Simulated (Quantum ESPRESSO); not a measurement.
# BP(110), H on both faces: a series in the number of layers, part 6 of 12

What law, if any, do the results for BP(110), H on both faces follow against the number of layers?

Quantum ESPRESSO 7.5; plane-wave DFT, PBE, GBRV ultrasoft pseudopotentials.

So far. Step 4 (Relaxation with pw.x, 3 layers): The relaxation lowers the energy by 9 meV an atom. Step 8 (Potential by pp.x, 3 layers): The slope in the vacuum is 0.100 eV/Å for an applied 0.10 V/Å, as it should be.

## 10. Band structure, 3 layers

Bands along a path place the edges.

The input, m0.bands.in:

```
&control
  prefix = 'm0.bands'
  outdir = './out'
  pseudo_dir = './pseudo'
  calculation = 'bands'
  tefield = .true.
  dipfield = .true.
/
&system
  ibrav = 0
  nat = 10
  ntyp = 3
  ecutwfc = 40
  ecutrho = 200
  occupations = 'smearing'
  smearing = 'fd'
  degauss = 0.002
  edir = 3
  emaxpos = 0.97
  eopreg = 0.04
  eamp = 0.0
  nbnd = 20
/
&electrons
  conv_thr = 1e-07
  mixing_beta = 0.4
  electron_maxstep = 120
  mixing_mode = 'local-TF'
/
ATOMIC_SPECIES
  H   1.0080  h_pbe_v1.4.uspp.F.UPF
  B   10.8100  b_pbe_v1.4.uspp.F.UPF
  P   30.9738  p_pbe_v1.5.uspp.F.UPF
CELL_PARAMETERS angstrom
  4.54541306200000 0.00000000000000 0.00000000000000
  0.00000000000000 3.21512276000000 0.00000000000000
  0.00000000000000 0.00000000000000 21.53769084318572
ATOMIC_POSITIONS crystal
  H   0.425649178200 0.500000000000 0.374279953700
  H   0.854151379900 0.000000000000 0.378549645100
  B   0.002024960100 0.000000000000 0.425274286100
  P   0.243096123200 0.500000000000 0.427887210700
  B   0.505225108000 0.500000000000 0.500000000000
  P   0.753301086600 0.000000000000 0.500000000000
  B   0.002024960100 0.000000000000 0.574725713900
  P   0.243096123200 0.500000000000 0.572112789300
  H   0.854151379900 0.000000000000 0.621450354900
  H   0.425649178200 0.500000000000 0.625720046300
K_POINTS crystal_b
5
  0.0000000000 0.0000000000 0.0000000000 10
  0.5000000000 0.0000000000 0.0000000000 10
  0.5000000000 0.5000000000 0.0000000000 10
  0.0000000000 0.5000000000 0.0000000000 10
  0.0000000000 0.0000000000 0.0000000000 1
```

The run is started by

```
cp -r out/m0.f0.save out/m0.bands.save
cp out/m0.f0.xml out/m0.bands.xml
OMP_NUM_THREADS=1 mpirun -n 4 pw.x -nk 4 -in m0.bands.in > m0.bands.out
```

The program printed:

```text
[banner, memory and clock lines left out]
Program PWSCF v.7.5 starts

          URL

     Presently no symmetry can be used with electric field

     Atomic positions and unit cell read from directory:
     ./out/m0.bands.save/

     G-vector sticks info

     bravais-lattice index     =            0
     lattice parameter (alat)  =       8.5896  a.u.
     unit-cell volume          =    2124.0594 (a.u.)^3
     number of atoms/cell      =           10
     number of atomic types    =            3
     number of electrons       =        28.00
     number of Kohn-Sham states=           20
     kinetic-energy cutoff     =      40.0000  Ry
     charge density cutoff     =     200.0000  Ry
     Exchange-correlation=  SLA  PW   PBX  PBC
                           (   1   4   3   4   0   0   0)

     celldm(1)=   8.589586  celldm(2)=   0.000000  celldm(3)=   0.000000
     celldm(4)=   0.000000  celldm(5)=   0.000000  celldm(6)=   0.000000

     crystal axes: (cart. coord. in units of alat)
               a(1) = (   1.000000   0.000000   0.000000 )
               a(2) = (   0.000000   0.707333   0.000000 )
               a(3) = (   0.000000   0.000000   4.738335 )

     reciprocal axes: (cart. coord. in units 2 pi/alat)
               b(1) = (  1.000000  0.000000  0.000000 )
               b(2) = (  0.000000  1.413760  0.000000 )
               b(3) = (  0.000000  0.000000  0.211045 )

     PseudoPot. # 1 for H  read from file:
     ./pseudo/h_pbe_v1.4.uspp.F.UPF
     Pseudo is Ultrasoft, Zval =  1.0
     Generated by new atomic code, or converted to UPF format
     Using radial grid of  615 points,  2 beta functions with:
                l(1) =   0
                l(2) =   0
     Q(r) pseudized with  8 coefficients,  rinner =    0.700

     PseudoPot. # 2 for B  read from file:
     ./pseudo/b_pbe_v1.4.uspp.F.UPF
     Pseudo is Ultrasoft + core correction, Zval =  3.0
     Generated by new atomic code, or converted to UPF format
     Using radial grid of  781 points,  4 beta functions with:
                l(1) =   0
                l(2) =   0
                l(3) =   1
                l(4) =   1
     Q(r) pseudized with  8 coefficients,  rinner =    1.100   1.100   1.100

     PseudoPot. # 3 for P  read from file:
     ./pseudo/p_pbe_v1.5.uspp.F.UPF
     Pseudo is Ultrasoft + core correction, Zval =  5.0
     Generated by new atomic code, or converted to UPF format
     Using radial grid of  903 points,  6 beta functions with:
                l(1) =   0
                l(2) =   0
                l(3) =   1
                l(4) =   1
                l(5) =   2
                l(6) =   2
     Q(r) pseudized with  8 coefficients,  rinner =    1.300   1.300   1.300
                                                       1.300   1.300

     atomic species   valence    mass     pseudopotential
     H                 1.00     1.00800     H ( 1.00)
     B                 3.00    10.81000     B ( 1.00)
     P                 5.00    30.97380     P ( 1.00)

     No symmetry found

   Cartesian axes

     site n.     atom                  positions (alat units)
         1        H      tau(   1) = (   0.4256492   0.3536667   1.7734639  )
         2        H      tau(   2) = (   0.8541514   0.0000000   1.7936951  )
         3        B      tau(   3) = (   0.0020250   0.0000000   2.0150921  )
         4        P      tau(   4) = (   0.2430961   0.3536667   2.0274730  )
         5        B      tau(   5) = (   0.5052251   0.3536667   2.3691676  )
         6        P      tau(   6) = (   0.7533011   0.0000000   2.3691676  )
         7        B      tau(   7) = (   0.0020250   0.0000000   2.7232431  )
         8        P      tau(   8) = (   0.2430961   0.3536667   2.7108622  )
         9        H      tau(   9) = (   0.8541514   0.0000000   2.9446401  )
        10        H      tau(  10) = (   0.4256492   0.3536667   2.9648713  )

     number of k points=    41  Fermi-Dirac smearing, width (Ry)=  0.0020
                       cart. coord. in units 2pi/alat
        k(    1) = (   0.0000000   0.0000000   0.0000000), wk =   0.0487805
        k(    2) = (   0.0500000   0.0000000   0.0000000), wk =   0.0487805
        k(    3) = (   0.1000000   0.0000000   0.0000000), wk =   0.0487805
        k(    4) = (   0.1500000   0.0000000   0.0000000), wk =   0.0487805
        k(    5) = (   0.2000000   0.0000000   0.0000000), wk =   0.0487805
        k(    6) = (   0.2500000   0.0000000   0.0000000), wk =   0.0487805
        k(    7) = (   0.3000000   0.0000000   0.0000000), wk =   0.0487805
        k(    8) = (   0.3500000   0.0000000   0.0000000), wk =   0.0487805
        k(    9) = (   0.4000000   0.0000000   0.0000000), wk =   0.0487805
        k(   10) = (   0.4500000   0.0000000   0.0000000), wk =   0.0487805
        k(   11) = (   0.5000000   0.0000000   0.0000000), wk =   0.0487805
        k(   12) = (   0.5000000   0.0706880   0.0000000), wk =   0.0487805
        k(   13) = (   0.5000000   0.1413760   0.0000000), wk =   0.0487805
        k(   14) = (   0.5000000   0.2120641   0.0000000), wk =   0.0487805
        k(   15) = (   0.5000000   0.2827521   0.0000000), wk =   0.0487805
        k(   16) = (   0.5000000   0.3534401   0.0000000), wk =   0.0487805
        k(   17) = (   0.5000000   0.4241281   0.0000000), wk =   0.0487805
        k(   18) = (   0.5000000   0.4948161   0.0000000), wk =   0.0487805
        k(   19) = (   0.5000000   0.5655041   0.0000000), wk =   0.0487805
        k(   20) = (   0.5000000   0.6361922   0.0000000), wk =   0.0487805
        k(   21) = (   0.5000000   0.7068802   0.0000000), wk =   0.0487805
        k(   22) = (   0.4500000   0.7068802   0.0000000), wk =   0.0487805
        k(   23) = (   0.4000000   0.7068802   0.0000000), wk =   0.0487805
        k(   24) = (   0.3500000   0.7068802   0.0000000), wk =   0.0487805
        k(   25) = (   0.3000000   0.7068802   0.0000000), wk =   0.0487805
        k(   26) = (   0.2500000   0.7068802   0.0000000), wk =   0.0487805
        k(   27) = (   0.2000000   0.7068802   0.0000000), wk =   0.0487805
        k(   28) = (   0.1500000   0.7068802   0.0000000), wk =   0.0487805
        k(   29) = (   0.1000000   0.7068802   0.0000000), wk =   0.0487805
        k(   30) = (   0.0500000   0.7068802   0.0000000), wk =   0.0487805
        k(   31) = (   0.0000000   0.7068802   0.0000000), wk =   0.0487805
        k(   32) = (   0.0000000   0.6361922   0.0000000), wk =   0.0487805
        k(   33) = (   0.0000000   0.5655041   0.0000000), wk =   0.0487805
        k(   34) = (   0.0000000   0.4948161   0.0000000), wk =   0.0487805
        k(   35) = (   0.0000000   0.4241281   0.0000000), wk =   0.0487805
[...]
-14.7833 -14.0237 -13.6293  -9.6073  -8.8405  -7.5875  -5.8900  -4.4883
    -4.1643  -3.5866  -3.2520  -3.1137  -2.8608  -2.6945   1.3819   2.1661
     2.8382   3.3483   3.4497   3.9522

          k = 0.5000 0.0000 0.0000 (  9042 PWs)   bands (ev):

   -14.6902 -14.1366 -13.6200  -9.6387  -8.8068  -7.6357  -5.8626  -4.5185
    -3.9251  -3.4524  -3.4476  -3.2664  -2.8578  -2.6549   1.4089   2.1367
     2.8321   3.4771   3.5315   3.9143

          k = 0.5000 0.0707 0.0000 (  9008 PWs)   bands (ev):

   -14.6634 -14.1090 -13.5941  -9.6175  -8.7863  -7.6243  -5.8463  -4.5079
    -4.1339  -3.9041  -3.2498  -3.1681  -3.0423  -2.6980   1.5661   2.3051
     3.0542   3.5116   3.5961   3.9477

          k = 0.5000 0.1414 0.0000 (  9032 PWs)   bands (ev):

   -14.5834 -14.0266 -13.5168  -9.5554  -8.7261  -7.5951  -5.7987  -4.6649
    -4.4857  -4.4789  -3.5059  -3.2287  -3.0452  -2.8281   1.9295   2.7210
     3.4554   3.6747   3.7746   3.9858

          k = 0.5000 0.2121 0.0000 (  9030 PWs)   bands (ev):

   -14.4518 -13.8910 -13.3901  -9.4566  -8.6315  -7.5658  -5.7242  -5.3543
    -5.1048  -4.5359  -4.0214  -3.2296  -3.0421  -3.0334   2.2824   3.1781
     3.5497   3.5755   3.9425   4.1780

          k = 0.5000 0.2828 0.0000 (  9050 PWs)   bands (ev):

   -14.2720 -13.7048 -13.2173  -9.3301  -8.5150  -7.5817  -6.0832  -5.6927
    -5.6312  -4.9773  -4.1639  -3.3295  -3.2562  -3.1054   2.4772   3.3887
     3.4490   3.6410   3.9731   4.2664

          k = 0.5000 0.3534 0.0000 (  9036 PWs)   bands (ev):

   -14.0495 -13.4729 -13.0041  -9.1925  -8.4127  -7.7261  -6.7814  -6.1032
    -5.5892  -5.5245  -4.0983  -3.6668  -3.3185  -3.2428   2.5095   3.2787
     3.5340   3.6917   4.2440   4.3291

          k = 0.5000 0.4241 0.0000 (  9078 PWs)   bands (ev):

   -13.7938 -13.2042 -12.7604  -9.0742  -8.4512  -8.0180  -7.3391  -6.2491
    -6.1114  -5.4609  -4.0522  -3.9638  -3.4693  -3.3801   2.5055   3.1576
     3.7015   3.7312   4.0695   4.5672

          k = 0.5000 0.4948 0.0000 (  9086 PWs)   bands (ev):

   -13.5216 -12.9143 -12.5028  -9.0199  -8.7752  -8.4296  -7.5235  -6.4794
    -6.2136  -5.4679  -4.3217  -3.8904  -3.6957  -3.4982   2.5571   3.1188
     3.5209   3.9514   3.9604   4.4796

          k = 0.5000 0.5655 0.0000 (  9110 PWs)   bands (ev):

   -13.2623 -12.6327 -12.2596  -9.1741  -9.0604  -8.9076  -7.4525  -6.6278
    -6.1118  -5.6111  -4.4875  -3.9182  -3.8093  -3.6181   2.6759   3.1781
     3.2883   3.7867   4.1571   4.6022

          k = 0.5000 0.6362 0.0000 (  9120 PWs)   bands (ev):

   -13.0641 -12.4124 -12.0758  -9.4644  -9.2832  -9.1534  -7.3559  -6.5827
    -6.0178  -5.8476  -4.5383  -4.0839  -3.7554  -3.7125   2.8192   3.1298
     3.3079   3.6308   4.1658   4.4624

          k = 0.5000 0.7069 0.0000 (  9120 PWs)   bands (ev):

   -12.9876 -12.3256 -12.0054  -9.5641  -9.4341  -9.2013  -7.3158  -6.5043
    -5.9915  -5.9800  -4.5452  -4.1460  -3.7489  -3.7366   2.8908   3.0749
     3.3954   3.5718   4.0503   4.5008

          k = 0.4500 0.7069 0.0000 (  9124 PWs)   bands (ev):

   -12.9979 -12.3415 -12.0100  -9.5288  -9.4070  -9.2116  -7.3138  -6.4873
    -5.9845  -5.9652  -4.5445  -4.1597  -3.7595  -3.7401   2.7312   3.0963
     3.2262   3.5664   4.1135   4.6460

          k = 0.4000 0.7069 0.0000 (  9108 PWs)   bands (ev):

   -13.0272 -12.3858 -12.0233  -9.4270  -9.3286  -9.2407  -7.3063  -6.4379
    -5.9967  -5.8888  -4.5419  -4.2032  -3.7946  -3.7500   2.4084   2.9078
     3.1565   3.5185   4.1436   4.6363

          k = 0.3500 0.7069 0.0000 (  9112 PWs)   bands (ev):

   -13.0711 -12.4506 -12.0437  -9.2841  -9.2697  -9.2075  -7.2884  -6.3611
    -6.0119  -5.7695  -4.5360  -4.2830  -3.8622  -3.7652   2.0796   2.6054
     3.2356   3.3420   4.1099   4.4257

          k = 0.3000 0.7069 0.0000 (  9104 PWs)   bands (ev):

   -13.1238 -12.5257 -12.0689  -9.3361  -9.0715  -9.0573  -7.2519  -6.2644
    -6.0236  -5.6178  -4.5245  -4.4070  -3.9723  -3.7839   1.8039   2.3755
     3.0139   3.2472   3.9956   4.0518

          k = 0.2500 0.7069 0.0000 (  9100 PWs)   bands (ev):

   -13.1790 -12.6022 -12.0963  -9.3904  -8.8956  -8.8493  -7.1855  -6.1580
    -6.0230  -5.4465  -4.5811  -4.5053  -4.1314  -3.8038   1.6037   2.2408
     2.6196   2.9945   3.9128   3.9884

          k = 0.2000 0.7069 0.0000 (  9086 PWs)   bands (ev):

   -13.2313 -12.6729 -12.1231  -9.4418  -8.7423  -8.6218  -7.0759  -6.0532
    -5.9999  -5.2707  -4.8055  -4.4776  -4.3385  -3.8227   1.4826   2.2066
     2.2313   2.5980   3.9313   4.0627

          k = 0.1500 0.7069 0.0000 (  9066 PWs)   bands (ev):

   -13.2763 -12.7325 -12.1468  -9.4859  -8.6154  -8.4100  -6.9135  -5.9610
    -5.9435  -5.1070  -5.0727  -4.5835  -4.4434  -3.8386   1.4301   1.8899
     2.2295   2.2635   3.8887   4.2744

          k = 0.1000 0.7069 0.0000 (  9074 PWs)   bands (ev):

   -13.3107 -12.7773 -12.1653  -9.5195  -8.5252  -8.2365  -6.6996  -5.8901
    -5.8453  -5.3673  -4.9728  -4.8462  -4.4085  -3.8501   1.4242   1.6234
     1.9419   2.3861   3.8654   4.4129

          k = 0.0500 0.7069 0.0000 (  9096 PWs)   bands (ev):

   -13.3322 -12.8051 -12.1770  -9.5405  -8.4731  -8.1225  -6.4585  -5.8459
    -5.7117  -5.6578  -5.0922  -4.8844  -4.3818  -3.8567   1.4374   1.4536
     1.7596   2.5239   3.8599   4.1196

          k = 0.0000 0.7069 0.0000 (  9080 PWs)   bands (ev):

   -13.3396 -12.8145 -12.1810  -9.5477  -8.4562  -8.0827  -6.3078  -5.8310
    -5.8250  -5.6208  -5.2229  -4.8535  -4.3717  -3.8589   1.3951   1.4452
     1.6972   2.5898   3.8610   4.0007

          k = 0.0000 0.6362 0.0000 (  9068 PWs)   bands (ev):

   -13.6087 -12.5475 -12.2663  -9.4371  -8.7118  -7.7864  -6.3857  -6.0554
    -5.8440  -5.3280  -5.1446  -4.8864  -4.4930  -3.7225   1.3497   1.4305
     1.8978   2.6174   3.7735   3.9293

          k = 0.0000 0.5655 0.0000 (  9066 PWs)   bands (ev):

   -14.0178 -12.4818 -12.1608  -9.1538  -9.0093  -7.4065  -6.5330  -6.2547
    -5.8730  -5.0566  -4.9955  -4.8274  -4.6771  -3.4799   1.3822   1.3827
     2.3201   2.7270   3.4741   3.9479

          k = 0.0000 0.4948 0.0000 (  9088 PWs)   bands (ev):

   -14.4122 -12.7558 -11.8520  -9.1938  -8.7941  -7.2387  -6.6352  -6.2278
    -5.8977  -5.1585  -4.8299  -4.8153  -4.3820  -3.2415   1.3139   1.5576
     2.8575   2.9415   3.1378   3.8569

          k = 0.0000 0.4241 0.0000 (  9118 PWs)   bands (ev):

   -14.7683 -13.0375 -11.6867  -9.2486  -8.4504  -7.2912  -6.6855  -5.9624
    -5.9224  -5.2728  -4.9124  -4.5151  -3.9415  -3.0360   1.2673   1.8609
     2.7441   3.2625   3.3796   3.7344

          k = 0.0000 0.3534 0.0000 (  9108 PWs)   bands (ev):

   -15.0773 -13.2986 -11.6636  -9.2296  -8.1925  -7.4132  -6.5672  -6.0004
    -5.7232  -5.2811  -4.8967  -4.0545  -3.5449  -2.8729   1.2889   2.2441
     2.4584   3.0576   3.7463   3.9596

          k = 0.0000 0.2828 0.0000 (  9094 PWs)   bands (ev):

   -15.3344 -13.5241 -11.7258  -9.2156  -8.0436  -7.5529  -6.2284  -6.1294
    -5.5878  -5.3253  -4.6015  -3.4672  -3.2173  -2.7527   1.3894   2.2593
     2.5508   2.8936   3.4874   3.9203

          k = 0.0000 0.2121 0.0000 (  9078 PWs)   bands (ev):

   -15.5366 -13.7054 -11.8158  -9.2325  -7.9794  -7.6814  -6.2588  -5.7291
    -5.5247  -5.4071  -4.1112  -3.0098  -2.7889  -2.6706   1.4883   2.2403
     2.4778   2.9440   3.0109   3.3360

          k = 0.0000 0.1414 0.0000 (  9083 PWs)   bands (ev):

   -15.6822 -13.8375 -11.8975  -9.2645  -7.9614  -7.7813  -6.3614  -5.5032
    -5.4800  -5.1766  -3.5788  -2.8530  -2.6198  -2.1720   1.4456   2.0924
     2.3378   2.5002   3.0368   3.1300

          k = 0.0000 0.0707 0.0000 (  9071 PWs)   bands (ev):

   -15.7699 -13.9178 -11.9524  -9.2917  -7.9609  -7.8440  -6.4259  -5.5277
    -5.4951  -4.7243  -3.1486  -2.7732  -2.5941  -1.6899   1.1761   1.6485
     2.2447   2.8941   2.9009   3.0238

          k = 0.0000 0.0000 0.0000 (  9057 PWs)   bands (ev):

   -15.7992 -13.9447 -11.9715  -9.3020  -7.9623  -7.8652  -6.4478  -5.5443
    -5.4936  -4.5421  -2.9770  -2.7488  -2.5876  -1.5005   0.9742   1.5747
     2.2116   2.7188   2.9672   3.0535

     XML data file, pseudopotentials, collected wavefunctions

                                        0.00s GPU  (    1101 calls)
[key lines of the parts left out:]
Dipole field          0.0000 Ry au,
```

It took 54 s on 4 MPI ranks of Arm Neoverse V2, shared host; peak memory 0.41 GiB.

This step gave:

| Property | Result |
| --- | --- |
| dipole along the normal | 0 e·Å |
| valence top, on the run's zero | -1.500 eV |
| conduction bottom, on the run's zero | 0.9742 eV |
| gap by band count | 2.475 eV |

Band numbers count within the set of bands kept for display. Electronic bands along the path, in eV, zero at the highest filled level of the SCF mesh; v1 is the highest filled band, c1 the lowest empty one:

| point | v4 | v3 | v2 | v1 | c1 | c2 | c3 | c4 |
| --- | --- | --- | --- | --- | --- | --- | --- | --- |
| Γ | -1.48 | -1.25 | -1.09 | 0.00 | 2.47 | 3.08 | 3.71 | 4.22 |
| X | -1.95 | -1.77 | -1.36 | -1.15 | 2.91 | 3.64 | 4.33 | 4.98 |
| S | -3.04 | -2.65 | -2.25 | -2.24 | 4.39 | 4.58 | 4.90 | 5.07 |
| Y | -3.72 | -3.35 | -2.87 | -2.36 | 2.90 | 2.95 | 3.20 | 4.09 |
| Γ | -1.48 | -1.25 | -1.09 | 0.00 | 2.47 | 3.08 | 3.71 | 4.22 |

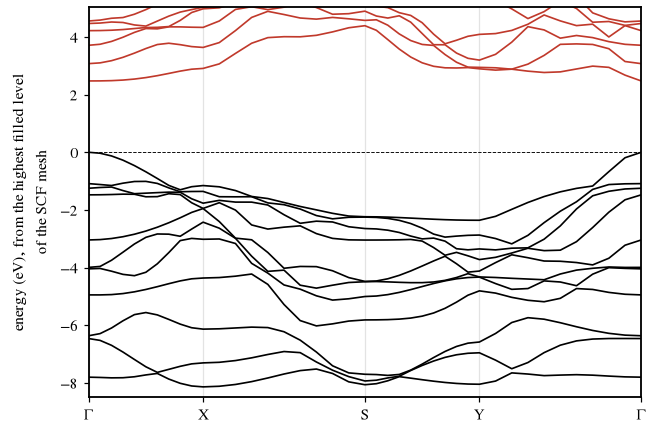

Electronic bands along the path; lines of filled and empty bands in two colours.

Along this path the valence top lies at Γ and the conduction bottom at Γ.

[end of part 6 of 12]

[Logs are printed without paths, hosts, clocks, repeated set-up lines and the standing remarks that a program may print on its own settings, such as how far it seeks lower states.]

[Hosts, paths, dates, database ids (printed as entryN), source tags and the programs' standing remarks are cut or masked in the printed files.]

[Maps of the electrostatic potential energy from the unnamed code leave out the sawtooth potential of an applied field or a dipole correction, so their vacuum need not be flat; planar profiles and work functions include it.]
